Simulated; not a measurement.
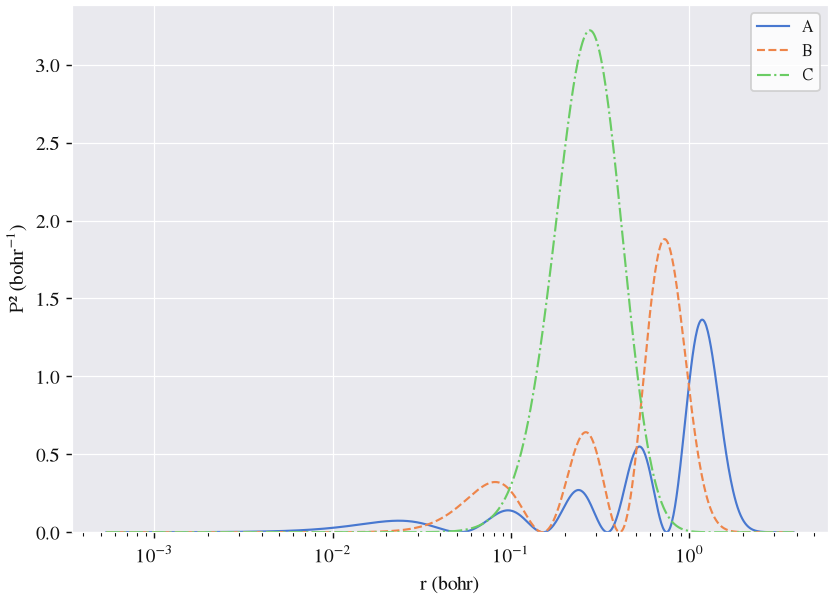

The neptunium ion Np²⁰⁺ in the configuration [Xe] 4f14 5d4 6p1 (5d3/2: 4, 6p1/2: 1). Computed with the in-house radial solver: Dirac Kohn-Sham, PBEsol, spin-unpolarised, spherical densities, point nucleus.

The plot shows the radial probability densities P² (large components) of 6p1/2, 5d3/2 and 4f5/2.

Q: Which curve belongs to which orbital?

Answer: A is 6p1/2; B is 5d3/2; C is 4f5/2. 4f5/2: outer maximum at 0.277 bohr, ⟨r⟩ = 0.340 bohr, 0 nodes, eigenvalue −830.9 eV; 5d3/2: outer maximum at 0.727 bohr, ⟨r⟩ = 0.761 bohr, 2 nodes, eigenvalue −498.8 eV; 6p1/2: outer maximum at 1.18 bohr, ⟨r⟩ = 1.17 bohr, 4 nodes, eigenvalue −351.5 eV.

The run behind this took 0.17 s of wall time on one thread (processor not recorded).
